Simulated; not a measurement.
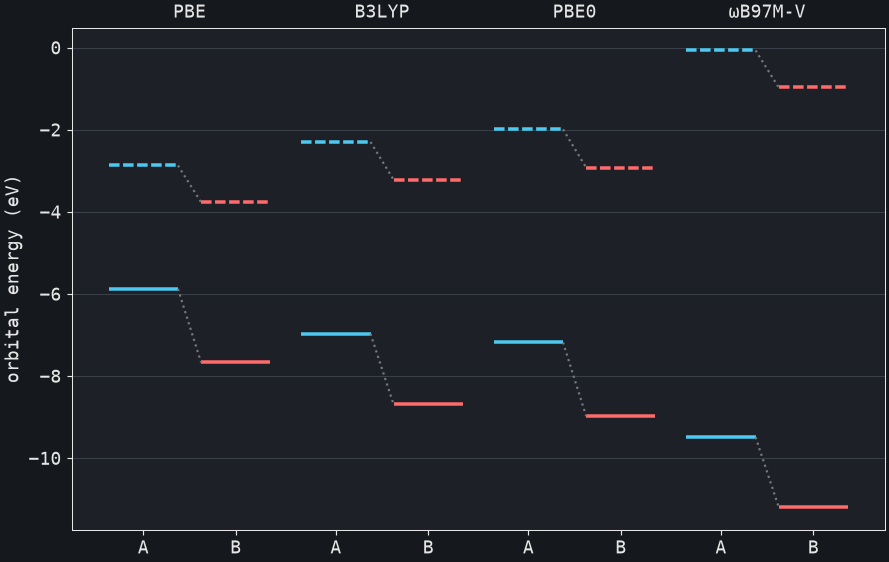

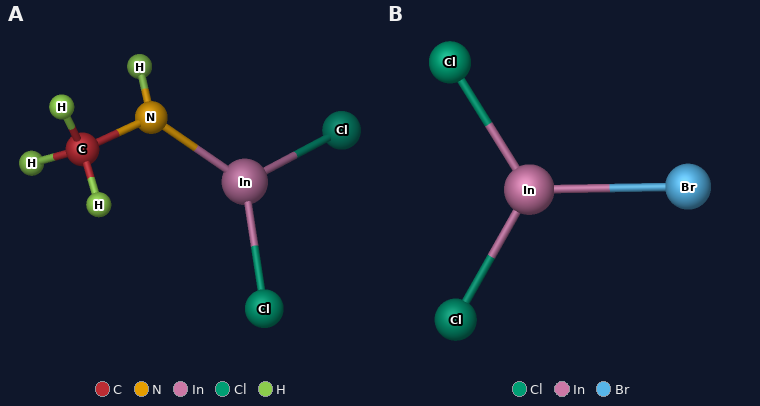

One change: A, CH₄Cl₂InN (SMILES C[NH][In]([Cl])[Cl]), becomes B, InBrCl₂ (SMILES [Cl][In]([Cl])[Br]). CH₄N (bound through N) on In is replaced by Br. HOMO (solid) and LUMO (dashed) computed in def2-TZVPP at PBE0-D4/def2-TZVP geometries, both minima by their frequencies, gas phase.

What does the change do to HOMO and LUMO?

PBE: the HOMO falls by 1.79 eV, the LUMO falls by 0.90 eV, and the separation goes from 3.01 to 3.90 eV. B3LYP: the HOMO falls by 1.72 eV, the LUMO falls by 0.92 eV, and the separation goes from 4.67 to 5.47 eV. PBE0: the HOMO falls by 1.80 eV, the LUMO falls by 0.93 eV, and the separation goes from 5.19 to 6.06 eV. ωB97M-V: the HOMO falls by 1.70 eV, the LUMO falls by 0.90 eV, and the separation goes from 9.42 to 10.22 eV.

Do the functionals agree on the effect?

They agree on the direction for both levels; the HOMO shift lies between −1.80 and −1.70 eV and the LUMO shift between −0.93 and −0.90 eV, while the separations themselves differ by up to 6.4 eV between functionals.

Caveats: core potentials past krypton; spin-orbit coupling is left out, and with In it can shift these values; one conformer of each flexible molecule.
